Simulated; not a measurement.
## Geometry relaxation of BH3ClOF

- system: BH3ClOF
- method: RKS PBE0-D4/def2-SVP

The input holds or restrains some coordinates. It belongs to a series of runs on one base structure; here: pulled along the bonds that form and break, towards end A.

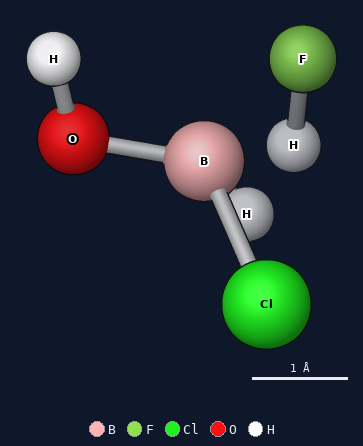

Figure 1. The input geometry (ball-and-stick view, seen at a tilt). Bond lengths as drawn: B–Cl 1.86 Å, B–O 1.41 Å, F–H 1.17 Å and H–O 1.01 Å.

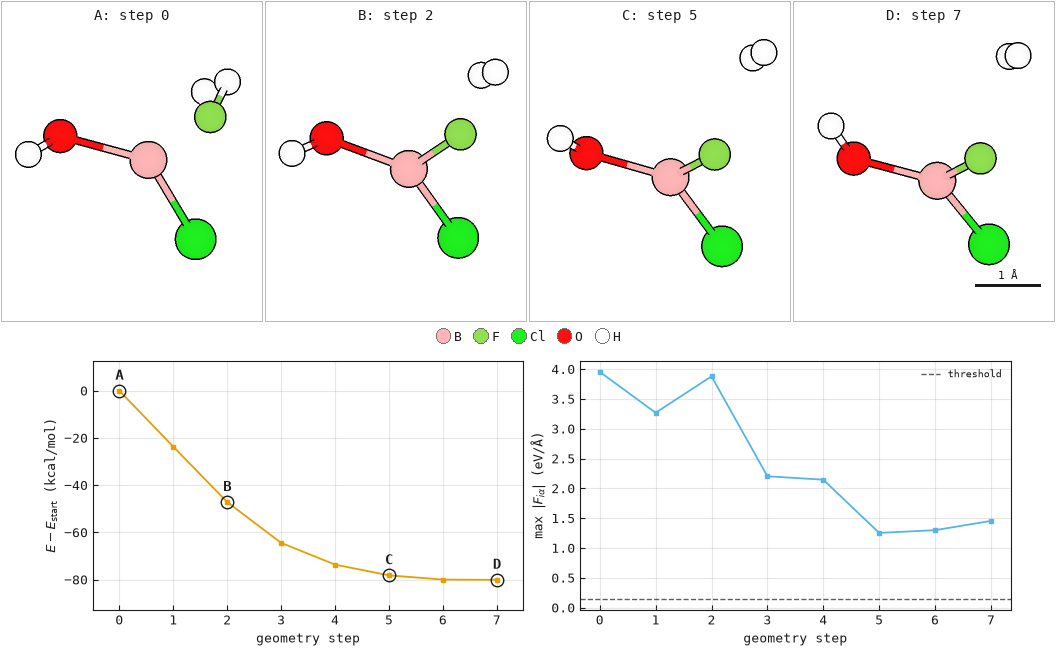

Figure 2. Frames of the restrained relaxation (ball-and-stick view, seen at a tilt) above the curves, on which the letters mark them (the first geometry is step 0 here and step 1 in the log).

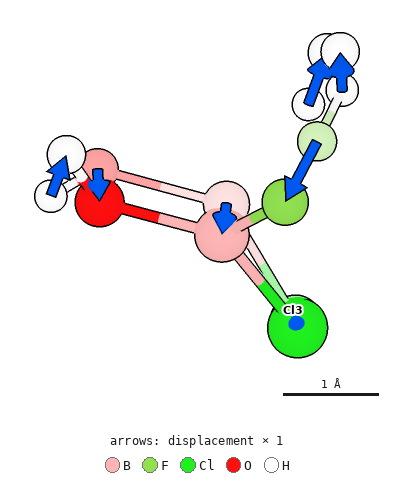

Figure 3. Start (faint) and end (solid) with the displacements as blue arrows, at true length (ball-and-stick view, seen at a tilt). The two geometries are laid on each other by the best rigid fit. The largest move after the best rigid fit is that of F2, 0.72 Å. Largest moves by element: F 0.72 Å, H 0.60 Å, O 0.36 Å, B 0.36 Å, Cl 0.15 Å. Among the contacts that change: F2–H7 1.170 → 2.131 Å, B1–F2 1.670 → 1.326 Å, H6–H7 0.896 → 0.717 Å, B1–Cl3 1.860 → 1.754 Å. Among the angles that change: B1–O4–H5 109.5° → 112.7°. After 7 geometry steps the energy has fallen by 80.1 kcal/mol. Largest force component: 4 eV/Å at the start, 1.5 eV/Å at the end. (Atoms are counted from 1 in the order of the input.)

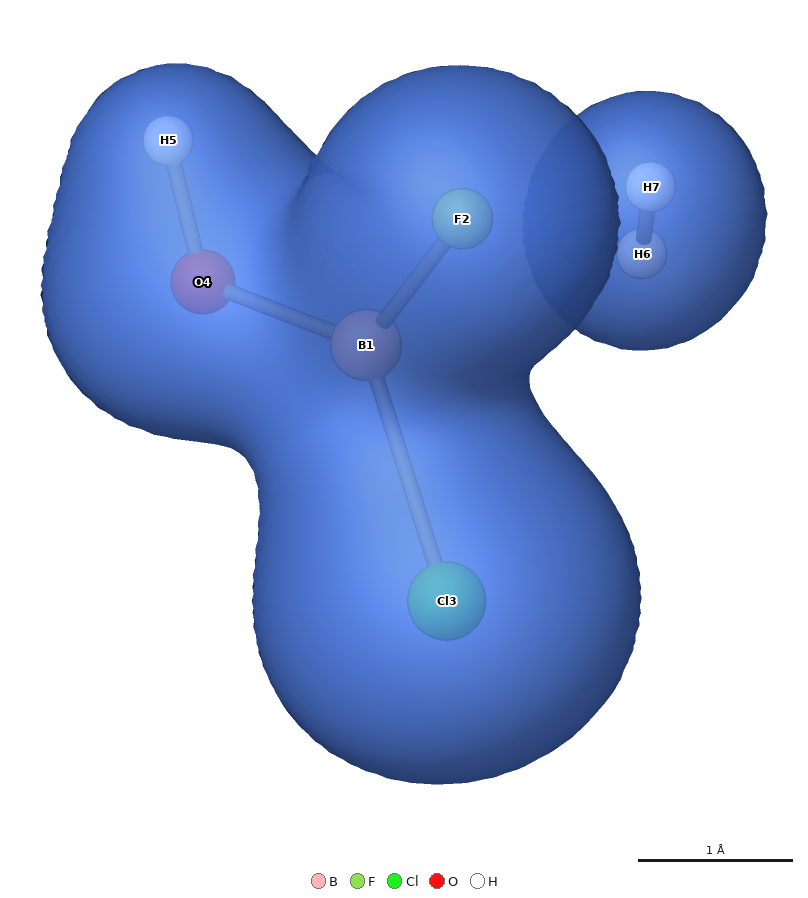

Figure 4. Isosurface of the electron density at 0.2 e/Å³ (blue), seen at a tilt. At this value the surface falls into two separate pieces. It is pinched off along the B···H (2.30 Å) contacts. On the grid the lowest density along these lines, outside the cores, is 0.12 e/Å³ (B···H, 2.30 Å), 1.4 e/Å³ (B–F, 1.33 Å), 1.6 e/Å³ (B–O, 1.34 Å) and 1 e/Å³ (B–Cl, 1.75 Å).

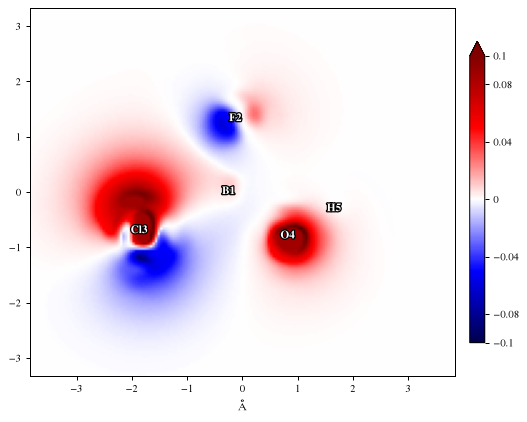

Figure 5. One frontier orbital on the plane of atoms F2, B1 and Cl3 (values in Å⁻³ᐟ²; the overall sign is arbitrary). The HOMO−1, at −9.32 eV.

The input and output of the run follow.

## Input file
```yaml
crystal:
  periodic: [false, false, false]
  atoms:
    - { symbol: B, position_ang: [0.0, 0.0, 0.0] }
    - { symbol: F, position_ang: [0.0, 0.0, 1.67] }
    - { symbol: Cl, position_ang: [1.6108, 0.0, -0.93] }
    - { symbol: O, position_ang: [-1.2211, 0.0, -0.705] }
    - { symbol: H, position_ang: [-1.7308, -0.8467, -0.4965] }
    - { symbol: H, position_ang: [0.3178, 1.3778, 0.4698] }
    - { symbol: H, position_ang: [0.2504, 1.0858, 1.3144] }
basis:
  gaussian: { orbitals: def2-SVP }
hamiltonian:
  xc: pbe0
  dispersion: d4
relax:
  f_tol: 0.15
  max_steps: 25
  restrain:
    - { distance: [0, 5], at: 2.39, k: 30.0 }
    - { distance: [6, 1], at: 2.12, k: 30.0 }
    - { distance: [0, 1], at: 1.32, k: 30.0 }
    - { distance: [6, 5], at: 0.66, k: 30.0 }
output:
  orbitals: {}
```

Run as:
```bash
dft run input.yaml --threads 1 --pin off --max-ram 2048MiB --backend cpu --events-out ev --progress --plain --runs-dir out
```

## Output
```
The last accepted step is kept in [file] (removed where the run ends without a failure and the disk answers)
Engine: dft, aarch64-unknown-linux-gnu
Functional definition: PBE0
  parameter a = 0.25
  parameter kappa = 0.804
  parameter beta = 0.06672455060314922
  exchange = (1 - a)*pbe_x(kappa = kappa, mu = beta*pi^2/3) + a*exact_x
  correlation = pbe_c(beta = beta)
785 factors; integrals over basis functions are off by at most 3.3e-4 eV
mean field evaluation 1: about -17990.1287 eV, gradient 4.5e1 eV
mean field evaluation 2: about -17984.2544 eV, gradient 7.3e1 eV
mean field evaluation 4: about -17993.6088 eV, gradient 2.5e0 eV
mean field evaluation 8: about -17993.6598 eV, gradient 1.0e-1 eV
mean field -17993.65981993 eV, -661.2548018416 hartree, gradient 4.3e-5 eV, S^2 0.000000; 0 other end points of the search recorded, 0 dependent functions left out
the calculation of the forces begins
reference -17993.65983983 eV, -661.2548025731 hartree; 21, 21 occupied and 54, 54 virtual orbitals, 785 factors
relax step   1: F+E_penalty+E_count = -17993.74918731 eV  Δ(F+E_penalty+E_count) = +0.000e0 eV  max|allowed force component| = 3.955e0 eV/Å  E_restraint = 28.37189782 eV  max|allowed force component, restraints' pulls added| = 3.042e1 eV/Å  Δτ_max = 0.0000 Å  (26 SCF iters, accepted)
  distance B 0 - H 5 = 1.4900 Å
  distance H 6 - F 1 = 1.1697 Å
  distance B 0 - F 1 = 1.6700 Å
  distance H 6 - H 5 = 0.8962 Å
these checks for a lower state are left out or cut short: starts, cluster_reference, orbital_swaps, neighbouring_geometries, increment
785 factors; integrals over basis functions are off by at most 5.0e-4 eV
mean field evaluation 16: about -17993.4221 eV, gradient 1.6e1 eV
mean field -17994.68160783 eV, -661.2923518547 hartree, gradient 1.3e-5 eV, S^2 0.000000; 0 other end points of the search recorded, 0 dependent functions left out
the calculation of the forces begins
reference -17994.68162767 eV, -661.2923525837 hartree; 21, 21 occupied and 54, 54 virtual orbitals, 785 factors
relax step   2: F+E_penalty+E_count = -17994.77545392 eV  Δ(F+E_penalty+E_count) = -1.026e0 eV  max|allowed force component| = 3.269e0 eV/Å  E_restraint = 13.38703925 eV  max|allowed force component, restraints' pulls added| = 2.176e1 eV/Å  Δτ_max = 0.1948 Å  (35 SCF iters, accepted)
  distance B 0 - H 5 = 1.7893 Å
  distance H 6 - F 1 = 1.4583 Å
  distance B 0 - F 1 = 1.5995 Å
  distance H 6 - H 5 = 0.7853 Å
these checks for a lower state are left out or cut short: starts, cluster_reference, orbital_swaps, neighbouring_geometries, increment
785 factors; integrals over basis functions are off by at most 5.7e-4 eV
mean field -17995.69988071 eV, -661.3297726928 hartree, gradient 1.3e-5 eV, S^2 0.000000; 0 other end points of the search recorded, 0 dependent functions left out
the calculation of the forces begins
reference -17995.69990051 eV, -661.3297734203 hartree; 21, 21 occupied and 54, 54 virtual orbitals, 785 factors
relax step   3: F+E_penalty+E_count = -17995.79367158 eV  Δ(F+E_penalty+E_count) = -1.018e0 eV  max|allowed force component| = 3.879e0 eV/Å  E_restraint = 3.59836414 eV  max|allowed force component, restraints' pulls added| = 1.097e1 eV/Å  Δτ_max = 0.1950 Å  (35 SCF iters, accepted)
  distance B 0 - H 5 = 2.0597 Å
  distance H 6 - F 1 = 1.7905 Å
  distance B 0 - F 1 = 1.4655 Å
  distance H 6 - H 5 = 0.6923 Å
these checks for a lower state are left out or cut short: starts, cluster_reference, orbital_swaps, neighbouring_geometries, increment
785 factors; integrals over basis functions are off by at most 5.0e-4 eV
mean field evaluation 32: about -17996.0581 eV, gradient 1.1e1 eV
mean field -17996.44859486 eV, -661.3572874302 hartree, gradient 1.1e-5 eV, S^2 0.000000; 0 other end points of the search recorded, 0 dependent functions left out
the calculation of the forces begins
reference -17996.44861493 eV, -661.3572881678 hartree; 21, 21 occupied and 54, 54 virtual orbitals, 785 factors
relax step   4: F+E_penalty+E_count = -17996.54243557 eV  Δ(F+E_penalty+E_count) = -7.488e-1 eV  max|allowed force component| = 2.204e0 eV/Å  E_restraint = 0.25227347 eV  max|allowed force component, restraints' pulls added| = 3.820e0 eV/Å  Δτ_max = 0.1908 Å  (29 SCF iters, accepted)
  distance B 0 - H 5 = 2.2858 Å
  distance H 6 - F 1 = 2.0549 Å
  distance B 0 - F 1 = 1.3214 Å
  distance H 6 - H 5 = 0.7015 Å
these checks for a lower state are left out or cut short: starts, cluster_reference, orbital_swaps, neighbouring_geometries, increment
785 factors; integrals over basis functions are off by at most 5.2e-4 eV
mean field -17996.84972863 eV, -661.3720288243 hartree, gradient 1.2e-5 eV, S^2 0.000000; 0 other end points of the search recorded, 0 dependent functions left out
the calculation of the forces begins
reference -17996.84974905 eV, -661.3720295747 hartree; 21, 21 occupied and 54, 54 virtual orbitals, 785 factors
relax step   5: F+E_penalty+E_count = -17996.94191519 eV  Δ(F+E_penalty+E_count) = -3.995e-1 eV  max|allowed force component| = 2.147e0 eV/Å  E_restraint = 0.10672882 eV  max|allowed force component, restraints' pulls added| = 2.475e0 eV/Å  Δτ_max = 0.1924 Å  (35 SCF iters, accepted)
  distance B 0 - H 5 = 2.3830 Å
  distance H 6 - F 1 = 2.1706 Å
  distance B 0 - F 1 = 1.3110 Å
  distance H 6 - H 5 = 0.7265 Å
these checks for a lower state are left out or cut short: starts, cluster_reference, orbital_swaps, neighbouring_geometries, increment
785 factors; integrals over basis functions are off by at most 5.3e-4 eV
mean field -17997.04634566 eV, -661.3792543668 hartree, gradient 1.2e-5 eV, S^2 0.000000; 0 other end points of the search recorded, 0 dependent functions left out
the calculation of the forces begins
reference -17997.04636617 eV, -661.3792551207 hartree; 21, 21 occupied and 54, 54 virtual orbitals, 785 factors
relax step   6: F+E_penalty+E_count = -17997.13858396 eV  Δ(F+E_penalty+E_count) = -1.967e-1 eV  max|allowed force component| = 1.254e0 eV/Å  E_restraint = 0.10134646 eV  max|allowed force component, restraints' pulls added| = 1.107e0 eV/Å  Δτ_max = 0.1946 Å  (28 SCF iters, accepted)
  distance B 0 - H 5 = 2.4077 Å
  distance H 6 - F 1 = 2.1611 Å
  distance B 0 - F 1 = 1.3194 Å
  distance H 6 - H 5 = 0.7290 Å
these checks for a lower state are left out or cut short: starts, cluster_reference, orbital_swaps, neighbouring_geometries, increment
785 factors; integrals over basis functions are off by at most 5.0e-4 eV
mean field -17997.12337088 eV, -661.3820849914 hartree, gradient 1.1e-5 eV, S^2 0.000000; 0 other end points of the search recorded, 0 dependent functions left out
the calculation of the forces begins
reference -17997.12339102 eV, -661.3820857316 hartree; 21, 21 occupied and 54, 54 virtual orbitals, 785 factors
relax step   7: F+E_penalty+E_count = -17997.21685209 eV  Δ(F+E_penalty+E_count) = -7.827e-2 eV  max|allowed force component| = 1.300e0 eV/Å  E_restraint = 0.05860396 eV  max|allowed force component, restraints' pulls added| = 3.061e-1 eV/Å  Δτ_max = 0.2000 Å  (28 SCF iters, accepted)
  distance B 0 - H 5 = 2.3905 Å
  distance H 6 - F 1 = 2.1334 Å
  distance B 0 - F 1 = 1.3249 Å
  distance H 6 - H 5 = 0.7208 Å
these checks for a lower state are left out or cut short: starts, cluster_reference, orbital_swaps, neighbouring_geometries, increment
785 factors; integrals over basis functions are off by at most 5.1e-4 eV
mean field evaluation 64: about -17997.1280 eV, gradient 1.0e-4 eV
mean field -17997.12802089 eV, -661.3822558763 hartree, gradient 1.2e-5 eV, S^2 0.000000; 0 other end points of the search recorded, 0 dependent functions left out
the calculation of the forces begins
reference -17997.12804107 eV, -661.3822566176 hartree; 21, 21 occupied and 54, 54 virtual orbitals, 785 factors
relax step   8: F+E_penalty+E_count = -17997.22128192 eV  Δ(F+E_penalty+E_count) = -4.430e-3 eV  max|allowed force component| = 1.455e0 eV/Å  E_restraint = 0.05074092 eV  max|allowed force component, restraints' pulls added| = 8.010e-2 eV/Å  Δτ_max = 0.0704 Å  (29 SCF iters, accepted)
  distance B 0 - H 5 = 2.3952 Å
  distance H 6 - F 1 = 2.1308 Å
  distance B 0 - F 1 = 1.3259 Å
  distance H 6 - H 5 = 0.7166 Å
785 factors; integrals over basis functions are off by at most 5.1e-4 eV
mean field -17997.12802089 eV, -661.3822558763 hartree, gradient 1.2e-5 eV, S^2 0.000000; 1 other end points of the search recorded, 0 dependent functions left out
the calculation of the forces begins
reference -17997.12804107 eV, -661.3822566176 hartree; 21, 21 occupied and 54, 54 virtual orbitals, 785 factors
Total energy: -17997.22130209 eV, -661.3856838970 hartree
Atom 0 at     0.068339    -0.352364    -0.039859 Å, force    -0.058413    -0.107987    -0.240669 eV/Å
Atom 1 at     0.041540    -0.578760     1.266248 Å, force     0.010589    -0.368592     0.178480 eV/Å
Atom 2 at     1.615145    -0.191582    -0.851374 Å, force    -0.006918    -0.044959    -0.011551 eV/Å
Atom 3 at    -1.064464    -0.298094    -0.757162 Å, force     0.067406    -0.010182    -0.005973 eV/Å
Atom 4 at    -1.852339    -0.438742    -0.219642 Å, force    -0.003587     0.020549     0.014074 eV/Å
Atom 5 at     0.280570     1.926651     0.665901 Å, force     0.330653     1.122136    -1.389691 eV/Å
Atom 6 at     0.138311     1.549791     1.258588 Å, force    -0.339730    -0.610964     1.455330 eV/Å
Dipole moment:    -0.410333    -0.010109     0.145845 e Å
```

## Trajectory as extended XYZ (Å, eV, eV/Å), 8 frames, from step=1 to step=8
```
7
Properties=species:S:1:pos:R:3:forces:R:3 step=1 energy=-17993.74919
B     0.0000    0.0000    0.0000    0.2261   3.7701  -0.2007
F     0.0000    0.0000    1.6700   -0.6246  -3.9551   0.0539
Cl    1.6108    0.0000   -0.9300   -1.2104  -1.2264   0.8488
O    -1.2211    0.0000   -0.7050    1.1349  -2.6468   2.2422
H    -1.7308   -0.8467   -0.4965    0.7561   1.7093  -0.4586
H     0.3178    1.3778    0.4698   -0.2096   1.5747  -1.2990
H     0.2504    1.0858    1.3144   -0.0725   0.7741  -1.1866
7
Properties=species:S:1:pos:R:3:forces:R:3 step=2 energy=-17994.77545
B    -0.0188   -0.1166    0.0251    0.3573   2.1012   1.5639
F    -0.0326   -0.1583    1.6240   -0.4075  -3.1190  -3.2694
Cl    1.5929   -0.0167   -0.9170   -1.7443  -0.8324   1.2366
O    -1.2110   -0.0230   -0.6854    1.5883  -1.8511   1.6345
H    -1.7331   -0.8396   -0.5009    0.0712   0.9767  -0.1139
H     0.3527    1.5571    0.5373    0.0517   1.2869  -0.2669
H     0.2769    1.2140    1.2396    0.0833   1.4377  -0.7847
7
Properties=species:S:1:pos:R:3:forces:R:3 step=3 energy=-17995.79367
B    -0.0402   -0.2492    0.0696    0.8070   1.9919   1.3310
F    -0.0653   -0.3275    1.5328    0.0228  -1.5920  -3.8792
Cl    1.5644   -0.0238   -0.8951   -1.7411  -0.8773   1.4267
O    -1.1885   -0.0436   -0.6668    1.3186  -1.6753   1.2108
H    -1.7384   -0.8296   -0.5008   -0.4752   0.5289  -0.0424
H     0.3829    1.6999    0.5838    0.3527   2.0236  -2.5345
H     0.3122    1.3906    1.1991   -0.2847  -0.3998   2.4877
7
Properties=species:S:1:pos:R:3:forces:R:3 step=4 energy=-17996.54244
B    -0.0494   -0.3313    0.0915    1.0737   2.0839  -1.6147
F    -0.0791   -0.4687    1.4053    0.2084  -1.0910  -0.3400
Cl    1.5331   -0.0556   -0.8592   -1.2732  -0.7877   1.2031
O    -1.1666   -0.0833   -0.6548    0.6888  -1.3396   0.5572
H    -1.7591   -0.8280   -0.4911   -0.6780   0.3100   0.0189
H     0.4123    1.8479    0.6037    0.2738   1.3930  -2.0284
H     0.3360    1.5360    1.2273   -0.2935  -0.5686   2.2039
7
Properties=species:S:1:pos:R:3:forces:R:3 step=5 energy=-17996.94191
B    -0.0266   -0.2303    0.0085    0.3493  -0.5356  -2.1466
F    -0.0415   -0.5139    1.2883   -0.0163  -0.2782   0.4007
Cl    1.5684   -0.2347   -0.8916   -1.1436   0.2786   0.8521
O    -1.1656   -0.1881   -0.7584    0.1934  -1.1301   1.2843
H    -1.8134   -0.8441   -0.3837    0.6100   1.2465  -0.4075
H     0.4400    1.9936    0.7263    0.3213   0.8136  -1.0777
H     0.2658    1.6344    1.3332   -0.3140  -0.3949   1.0949
7
Properties=species:S:1:pos:R:3:forces:R:3 step=6 energy=-17997.13858
B     0.0152   -0.3186   -0.0382    0.2828   0.1636  -1.2540
F    -0.0001   -0.5100    1.2672   -0.0968  -0.5139   0.1104
Cl    1.6042   -0.2220   -0.8805   -0.8785   0.0102   0.4846
O    -1.1243   -0.2414   -0.7828    0.4995  -0.6754   0.8863
H    -1.8511   -0.6741   -0.2967    0.1688   0.5173  -0.2422
H     0.3667    1.9445    0.7046    0.2616   0.7412  -1.0025
H     0.2165    1.6386    1.3491   -0.2374  -0.2431   1.0175
7
Properties=species:S:1:pos:R:3:forces:R:3 step=7 energy=-17997.21685
B     0.0458   -0.3290   -0.0347    0.0719  -0.2908  -0.2735
F     0.0156   -0.5944    1.2630   -0.0690  -0.2864   0.2789
Cl    1.6054   -0.1488   -0.8125    0.0374  -0.0154  -0.1254
O    -1.0794   -0.3000   -0.7638    0.0189   0.0423   0.0412
H    -1.8590   -0.4869   -0.2269   -0.0211   0.0438  -0.0325
H     0.2953    1.9454    0.6576    0.1771   1.0700  -1.1885
H     0.2035    1.5306    1.2400   -0.2152  -0.5635   1.2997
7
Properties=species:S:1:pos:R:3:forces:R:3 step=8 energy=-17997.22128
B     0.0683   -0.3524   -0.0399   -0.0584  -0.1080  -0.2407
F     0.0415   -0.5788    1.2662    0.0106  -0.3686   0.1785
Cl    1.6151   -0.1916   -0.8514   -0.0069  -0.0450  -0.0116
O    -1.0645   -0.2981   -0.7572    0.0674  -0.0102  -0.0060
H    -1.8523   -0.4387   -0.2196   -0.0036   0.0205   0.0141
H     0.2806    1.9267    0.6659    0.3307   1.1221  -1.3897
H     0.1383    1.5498    1.2586   -0.3397  -0.6110   1.4553
```

## Summary

- outcome: converged under the restraints of the input
- total energy: −17997.2213 eV
- mean-field energy: −17997.1280 eV
- largest force (length of the vector) at the end, held atoms and coordinates included: 1.817 eV/Å
- hardware: 1 thread of Arm Neoverse V1, 24 GiB of memory available, shared host
- wall time: 25 s
- peak memory: 0.14 GiB
